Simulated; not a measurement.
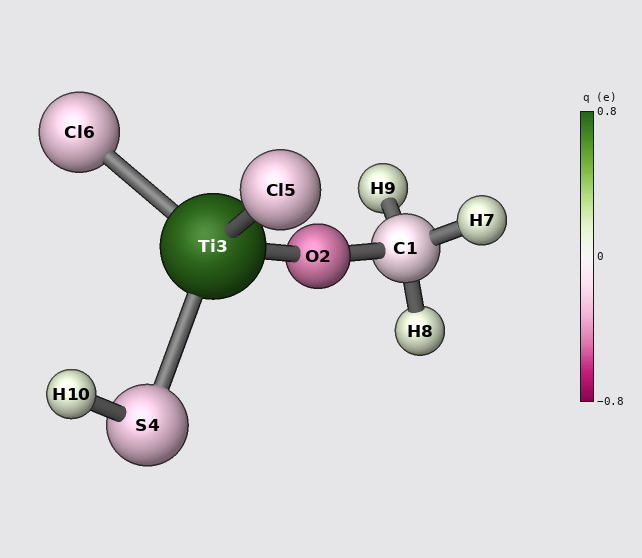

Atoms are coloured by their Mulliken charges. Charge 0, singlet. Computed geometry: PBE0-D4/def2-TZVP optimisation. No frequency run is at hand to confirm it as a minimum. Method: RKS PBE-D4/def2-TZVPP.

Give the Mulliken charges atom by atom.

```json
{"atom": "C1", "value (e)": "−0.14"}
{"atom": "O2", "value (e)": "−0.45"}
{"atom": "Ti3", "value (e)": "0.77"}
{"atom": "S4", "value (e)": "−0.23"}
{"atom": "Cl5", "value (e)": "−0.22"}
{"atom": "Cl6", "value (e)": "−0.22"}
{"atom": "H7", "value (e)": "0.12"}
{"atom": "H8", "value (e)": "0.12"}
{"atom": "H9", "value (e)": "0.12"}
{"atom": "H10", "value (e)": "0.12"}
```

Mulliken values depend strongly on the basis set and can even reverse the polarity of a bond.

Cost: the PBE-D4/def2-TZVPP single point behind this (10 atoms in its input) needed 3.6 s of wall time on one NVIDIA H100 GPU, with 2 threads of AMD EPYC 7R13. The host and GPU were shared with other jobs. The program was a development build.
